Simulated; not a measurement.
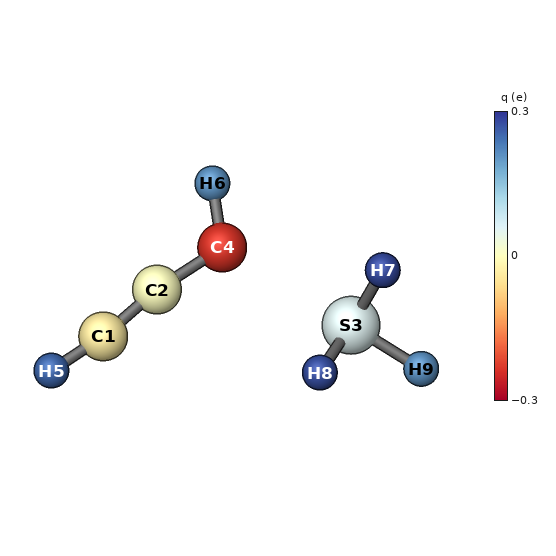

Atoms are coloured by their Mulliken charges. Charge +1, singlet. The computed structure is the end point of a PBE0-D4/def2-TZVP optimisation. No frequency run is at hand to confirm it as a minimum. Level of theory: RKS PBE0-D4/def2-TZVP.

Give the Mulliken charges atom by atom.

| atom | value (e) |
| --- | --- |
| C1 | −0.04 |
| C2 | 0.00 |
| S3 | 0.06 |
| C4 | −0.23 |
| H5 | 0.25 |
| H6 | 0.20 |
| H7 | 0.28 |
| H8 | 0.27 |
| H9 | 0.21 |

Mulliken values depend strongly on the basis set and can even reverse the polarity of a bond.

Run time: the PBE0-D4/def2-TZVP run behind this (9 atoms in its input) took 30 s of wall time on 2 threads of Arm Neoverse V2. The host was shared with other jobs. The program was a development build.
